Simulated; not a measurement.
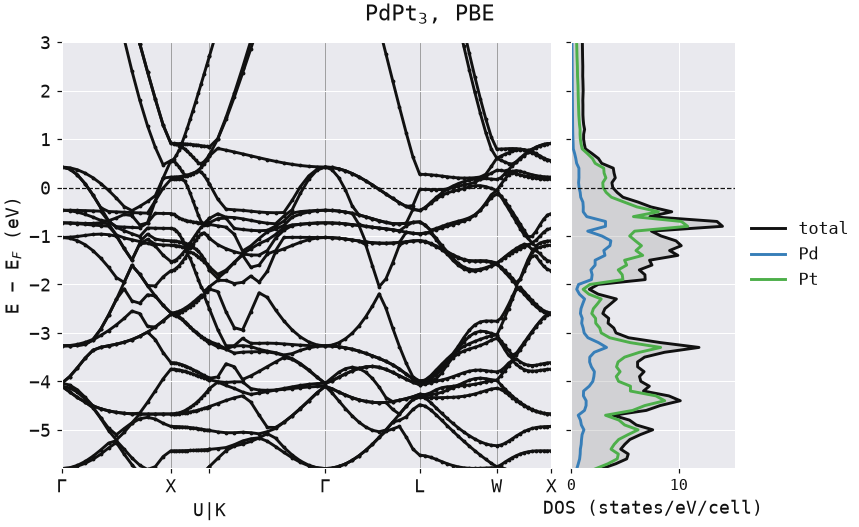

Band structure and density of states. Energies are counted from the Fermi level. The partial curves are projected on Löwdin-orthogonalised atomic shells.

Which Bravais lattice do the labels of the path belong to?

Answer. A face-centred cubic lattice: the path Γ–X–U|K–Γ–L–W–X runs through the special points of its Brillouin zone.

The input:

```
crystal:
  lattice:
    - [0.0, 3.154095, 3.154095]
    - [3.154095, 0.0, 3.154095]
    - [3.154095, 3.154095, 0.0]
  atoms:
    - { symbol: Pd, position: [0.0, 0.0, 0.0] }
    - { symbol: Pt, position: [0.5, 0.5, 0.5] }
    - { symbol: Pt, position: [0.25, 0.25, 0.25] }
    - { symbol: Pt, position: [0.75, 0.75, 0.75] }
basis:
  ecutwfc: 420
kpoints:
  mp_grid: { grid: [12, 12, 12] }
  band_path:
    path:
      - [[0.0, 0.0, 0.0], [0.5, 0.0, 0.5], [0.625, 0.25, 0.625]]
      - [[0.375, 0.375, 0.75], [0.0, 0.0, 0.0], [0.5, 0.5, 0.5], [0.5, 0.25, 0.75], [0.5, 0.0, 0.5]]
    npoints: 14
hamiltonian:
  xc: pbe
scf:
  occupations: { method: gaussian, width: 0.1 }
  n_extra_bands: 10
output:
  forces: true
  stress: true
  eigenvalues: true
  populations: true
  dos: { projected: true, de: 0.02, nscf_kmesh: { grid: [15, 15, 15] } }
  bader: true
  write_density: true
  write_potential: true
  elf: true
  volumetric_format: npy
```

Launched with:
```bash
dft run input.yaml --threads 1 --pin off --max-ram 3072MiB --backend cpu --events-out ev --progress --plain --runs-dir out
```

Does this material conduct, going by its bands?

Answer. A metal: 3 bands cross the Fermi level along this path.

Which states dominate at the Fermi level?

Answer. By projected weight, the states within 0.3 eV of the Fermi level are Pt (80 %) and Pd (20 %).

What is the density of states at the Fermi level?

Answer. The density of states at the Fermi level is about 4.2 per eV and cell (mean within 0.25 eV), or 1 per atom.

The structure is an invented one, so it need not be a known or stable phase. Spin-orbit coupling is left out, which matters for Pt.

Cost: the PBE single point behind this (4 atoms in its input) took 54 s of wall time on one thread of Arm Neoverse V2, with a peak memory of 0.47 GiB. The host was shared with other jobs. The program was a development build.
